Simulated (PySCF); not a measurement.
# Spin–spin coupling calculation, with input and output: C₃H₄O

System: C₃H₄O.
Method: B97-2/pcJ-2 indirect spin-spin coupling, non-relativistic, gas phase (PySCF 2.14.0).

The geometry comes from this level: PBE0-D3(BJ)/def2-TZVP.

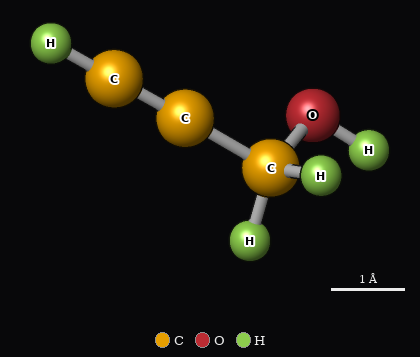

The input geometry (ball-and-stick view, seen at a tilt).

## Input file
```
{"job": {"kind": "j", "xc": "B97-2", "basis": "pcJ-2", "full": true}, "charge": 0, "multiplicity": 1}
C      1.893289    -0.327442     0.631091
C      0.790123    -0.185921     0.183254
C     -0.538516    -0.033330    -0.384644
O     -1.339322     0.753339     0.472738
H      2.870090    -0.451589     1.035147
H     -0.441638     0.429332    -1.376852
H     -0.970670    -1.033361    -0.529703
H     -2.209078     0.829743     0.072432
```

The first line tells a small driver script what to run in PySCF; the rest is the geometry in Å.

Run on 1 CPU thread, shared host.

Command:
```bash
OMP_NUM_THREADS=1 python <driver script> task.json out
```

## Output
```
coarse grid: 6824 points
cycle   1  E = -191.7892931061  dE =  4.900e-01  |g| = 6.980e-01  |ddm| = 1.860e+00
cycle   2  E = -191.6936221521  dE =  9.567e-02  |g| = 1.009e+00  |ddm| = 1.154e+00
cycle   3  E = -191.8789303750  dE = -1.853e-01  |g| = 9.722e-02  |ddm| = 8.042e-01
cycle   4  E = -191.8806005842  dE = -1.670e-03  |g| = 3.298e-02  |ddm| = 6.750e-02
cycle   5  E = -191.8808474683  dE = -2.469e-04  |g| = 8.969e-03  |ddm| = 2.156e-02
cycle   6  E = -191.8808551843  dE = -7.716e-06  |g| = 6.540e-03  |ddm| = 6.647e-03
cycle   7  E = -191.8808656965  dE = -1.051e-05  |g| = 8.181e-04  |ddm| = 3.236e-03
cycle   8  E = -191.8808658457  dE = -1.492e-07  |g| = 2.511e-04  |ddm| = 5.523e-04
final grid: 66320 points
cycle   9  E = -191.8752489130  dE = -1.493e-04  |g| = 3.802e-03  |ddm| = 4.221e-02
cycle  10  E = -191.8752481860  dE =  7.270e-07  |g| = 3.771e-03  |ddm| = 3.662e-03
cycle  11  E = -191.8752506339  dE = -2.448e-06  |g| = 1.016e-03  |ddm| = 2.099e-03
cycle  12  E = -191.8752507438  dE = -1.099e-07  |g| = 5.941e-04  |ddm| = 7.536e-04
cycle  13  E = -191.8752508187  dE = -7.493e-08  |g| = 1.759e-04  |ddm| = 3.137e-04
cycle  14  E = -191.8752508260  dE = -7.240e-09  |g| = 1.759e-05  |ddm| = 9.792e-05
cycle  15  E = -191.8752508260  dE = -5.724e-11  |g| = 4.859e-06  |ddm| = 1.151e-05
```

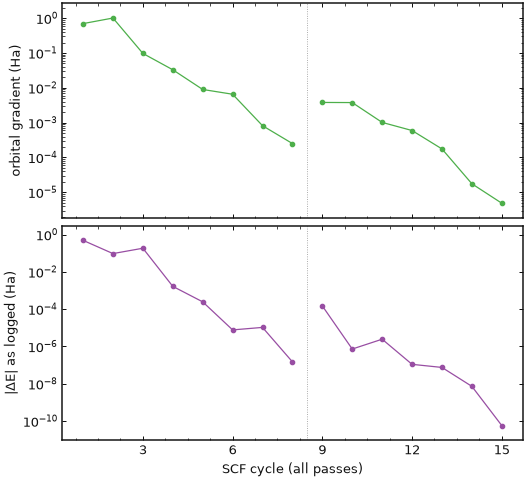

Convergence of the self-consistent field: orbital gradient and size of the energy change against the SCF cycle. The dotted line marks the change from a coarse to the final integration grid. The first 8 cycles use a coarse grid, the final grid takes over at cycle 9, and the field converges after 15 cycles in all.

```
converged SCF energy = -191.8752508260

Indirect spin-spin couplings (Hz)
  i      j    bonds     total        FC       PSO       DSO        SD
  0 C    1 C    1    197.859   178.921     7.830     0.087    11.021
  0 C    2 C    2     14.737    14.807    -0.059    -0.142     0.130
  0 C    3 O    3     -3.595    -3.344    -0.126     0.043    -0.167
  0 C    4 H    1    247.121   247.111    -0.974     0.375     0.609
  0 C    5 H    3      4.620     4.254     0.857    -0.455    -0.036
  0 C    6 H    3      4.640     4.275     0.855    -0.455    -0.034
  0 C    7 H    4      1.682     1.536     0.786    -0.592    -0.048
  1 C    2 C    1     79.163    80.084    -1.663     0.224     0.518
  1 C    3 O    2     -9.669    -9.954     0.162    -0.004     0.128
  1 C    4 H    2     50.270    44.602     5.892    -1.205     0.980
  1 C    5 H    2     -9.838    -9.885    -0.004    -0.116     0.168
  1 C    6 H    2     -9.852    -9.899    -0.005    -0.116     0.168
  1 C    7 H    3     13.000    12.868     0.767    -0.751     0.115
  2 C    3 O    1     15.855    19.308    -1.506    -0.089    -1.859
  2 C    4 H    3      3.598     3.526     0.489    -0.488     0.072
  2 C    5 H    1    132.850   131.725     0.113     0.888     0.124
  2 C    6 H    1    132.763   131.636     0.114     0.888     0.125
  2 C    7 H    2     -1.672    -1.921     0.849    -0.603     0.004
  3 O    4 H    4      1.679     1.782    -0.254     0.167    -0.016
  3 O    5 H    2     -2.311    -1.923    -0.827     0.228     0.212
  3 O    6 H    2     -2.275    -1.885    -0.829     0.228     0.211
  3 O    7 H    1    -69.834   -57.458   -11.716    -0.245    -0.415
  4 H    5 H    4     -3.150    -3.255     1.652    -1.603     0.056
  4 H    6 H    4     -3.149    -3.253     1.648    -1.600     0.055
  5 H    6 H    2    -13.807   -14.401     2.419    -2.296     0.471
  5 H    7 H    3      1.503     1.432     1.110    -1.078     0.039
  6 H    7 H    3      1.617     1.539     1.084    -1.051     0.044
```

## Summary

```tsv
quantity	value
outcome	converged
total energy	−191.875251 hartree
HOMO	−7.44 eV
LUMO	0.03 eV
dipole moment	1.93 D
wall time	33 s
peak memory	0.94 GiB
```

Hardware used: one thread of Arm Neoverse V1. The machine was shared with other jobs.
